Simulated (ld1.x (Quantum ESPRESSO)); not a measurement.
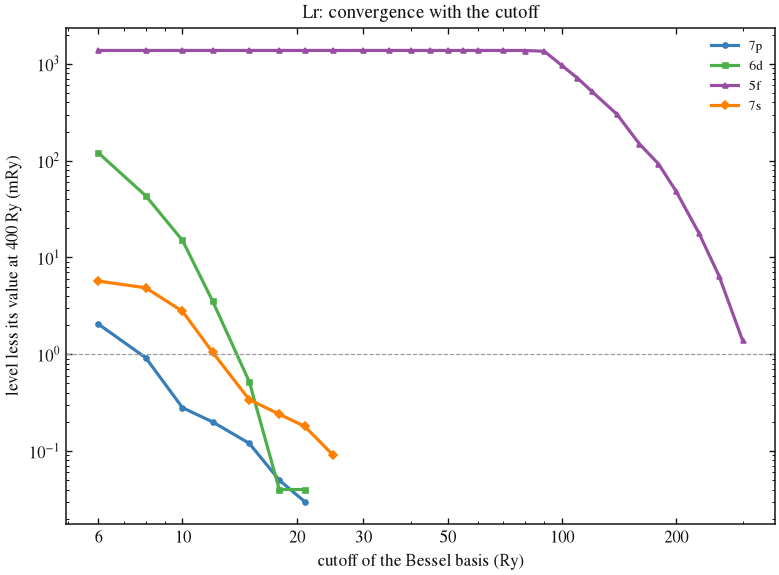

The pseudo-atom Hamiltonian at the reference potential is diagonalised in spherical Bessel functions (20 bohr box) up to the cutoff. Curves: distance of each valence level from its value at 400 Ry.

Ld1.x (Quantum ESPRESSO) 7.5 input:

```
 &input
   title='Lr', zed=103., rel=1, dft='PBE', iswitch=3,
   config='[Rn] 5f14 6d0 7s2 7p0'
 /
 &inputp
   pseudotype=2, tm=.true., lloc=0,
   nlcc=.true., rcore=0.64
 /
4
7P  2  1   0.00   0.00  3.30  3.30  0.0
6D  3  2   0.00   0.00  3.45  3.45  0.0
5F  4  3  14.00   0.00  0.80  0.80  0.0
7S  1  0   2.00   0.00  2.60  2.60  0.0
 &test
   configts(1)='5f14 6d0 7s2 7p0'
 /
```

At which cutoff does each level come within 1 mRy for good?

Answer. 7p: 8 Ry; 6d: 15 Ry; 5f: over 300 Ry; 7s: 15 Ry.

From which cutoff is the occupation-weighted sum of levels good to 10 mRy, and to 1 mRy?

Answer. over 300 Ry and over 300 Ry, on the ladder of cutoffs that was run.

Which occupied shell is the hardest?

Answer. 5f: its level needs over 300 Ry to come within 1 mRy, against 15 Ry for 7s.

The run behind this took 1.9 s of wall time on one thread (processor not recorded).
